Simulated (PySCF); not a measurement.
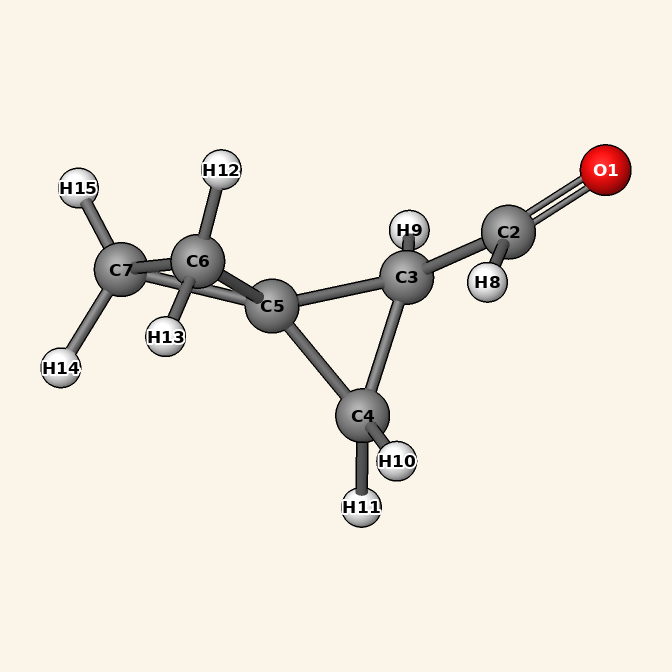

The questions are on isotropic NMR shieldings of the H atoms. Geometry: a distorted geometry made from a computed GFN2-xTB structure, not a minimum. Method: GIAO PBE0/pcSseg-1 NMR shielding, non-relativistic, gas phase (PySCF 2.14.0).

List the isotropic NMR shieldings of the H atoms.

```tsv
atom	σ (ppm)
H8	23.05
H9	29.60
H10	29.68
H11	27.05
H12	31.02
H13	30.20
H14	28.20
H15	28.51
```

Cost: the PBE0/pcSseg-1 NMR shielding run behind this (15 atoms in its input) took 18 s of wall time on one thread of Arm Neoverse V1, with a peak memory of 0.73 GiB. The host was shared with other jobs, which can slow a run.
